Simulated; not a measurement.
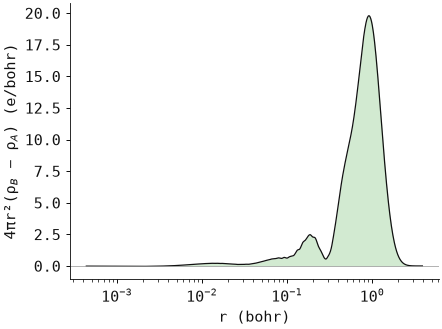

Two charge states of livermorium were computed: Lv²⁸⁺ in [Xe] 4f14 5d9 5f9 6s2 (5d3/2: 4, 5d5/2: 5, 5f5/2: 6, 5f7/2: 3); Lv¹¹⁺ in [Rn] 5f14 6d5 (6d3/2: 3, 6d5/2: 2). All numbers are computed, not measured: Dirac Kohn-Sham, relativistic LDA (MacDonald-Vosko exchange, VWN5 correlation), spin-unpolarised, spherical densities, finite nucleus (the in-house radial solver).

The plot shows the radial density of run B less that of run A; on the logarithmic r axis, areas aren't charges.

Q: Which run is A and which is B? Where does the charge move?

Answer: A is Lv²⁸⁺ in [Xe] 4f14 5d9 5f9 6s2 (5d3/2: 4, 5d5/2: 5, 5f5/2: 6, 5f7/2: 3); B is Lv¹¹⁺ in [Rn] 5f14 6d5 (6d3/2: 3, 6d5/2: 2). B holds 17 electrons more than A where the difference is positive (most at r = 0.92 bohr) and hardly less anywhere, a net change of +17. The energy of B less that of A is −7905 eV.

Time and hardware: of two timed runs behind this, the shorter took 0.23 s of wall time and the longer 0.27 s, on one thread (processor not recorded).
